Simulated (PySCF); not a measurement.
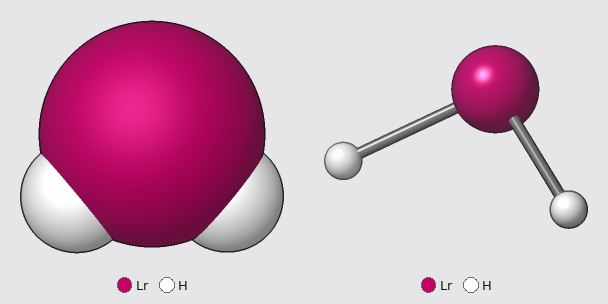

Both panels show the same species.

The species has charge +1 and is a spin singlet.

Question: Which formula does it have?

Answer: LrH2(+), 3 atoms: 1 lawrencium and 2 hydrogen.

Question: Count the bonded pairs by element.

Answer: 2 Lr–H. Sticks follow a distance rule.

Question: Give the symmetry (Schoenflies symbol).

Answer: C2v.

More results for the same structure follow; atom numbers are the same in all pictures, views and colours differ. The geometry was computed by an optimisation with PBE0/RSC97/def2-TZVP with core potentials.

**Geometry**

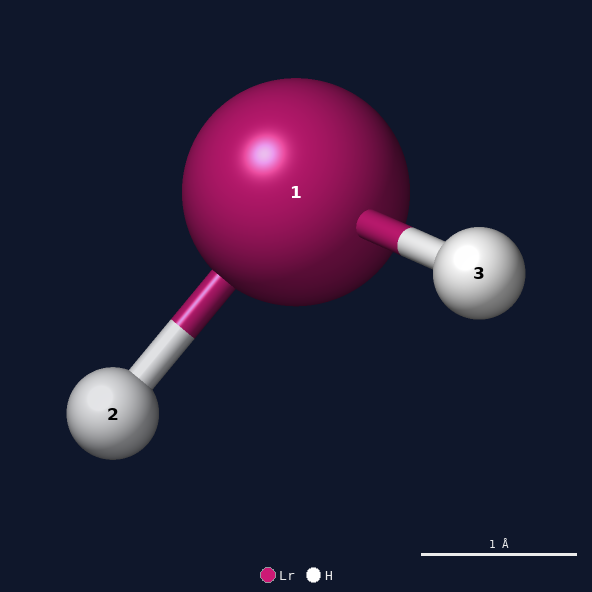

What are the angles H2–Lr1–H3?

```json
{"angle": "H2–Lr1–H3", "degrees": "101.0"}
```

**Vibrations**

Harmonic vibrations computed with RKS-based PBE0, Lr Stuttgart RSC 1997 with ECP60, H def2-TZVP; scalar-relativistic core potentials; density fitting (PySCF 2.14.0) at a stationary point of the same level.

Question: How many vibrational modes are there, and where do they lie?

Answer: 3 modes: 682, 1719, 1722 cm⁻¹.

**Electronic properties**

Properties computed with RKS-based r2SCAN, Lr Stuttgart RSC 1997 with ECP60, H def2-TZVP; scalar-relativistic core potentials; density fitting (PySCF 2.14.0).

What does the calculation give?

- HOMO energy (Kohn–Sham orbital): −12.18 eV
- LUMO energy (Kohn–Sham orbital): −8.71 eV
- HOMO–LUMO gap: 3.48 eV
- vertical ionisation energy: 15.60 eV

**Charges**

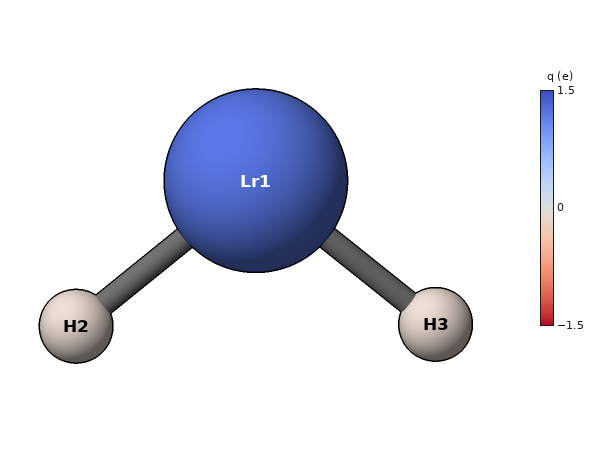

Atoms are coloured by their Mulliken charges. Level of theory: RKS-based r2SCAN, Lr Stuttgart RSC 1997 with ECP60, H def2-TZVP; scalar-relativistic core potentials; density fitting (PySCF 2.14.0).

Give the Mulliken charges atom by atom.

```
atom  value (e)
 Lr1       1.22
  H2      −0.11
  H3      −0.11
```

**Bond orders**

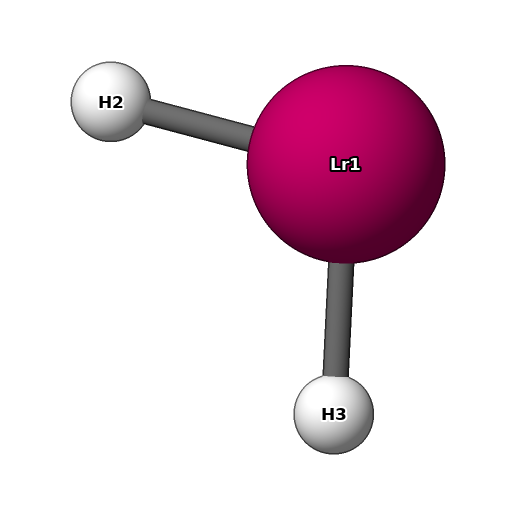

The thickness of each stick grows with its Mayer bond order. Method: PBE0/RSC97/def2-TZVP, core potentials on Lr (PySCF 2.14.0).

List the Mayer bond orders of Lr1–H2 (one bond of each equivalent set).

| bond | Mayer order | length (Å) |
| --- | --- | --- |
| Lr1–H2 | 0.98 | 1.864 |

Mulliken values depend strongly on the basis set and can even reverse the polarity of a bond. The search tried a few shapes and spins; others may lie lower.

One of the runs behind this, made with PySCF (3 atoms in its input), took 36 s of wall time on 4 threads (processor not recorded).
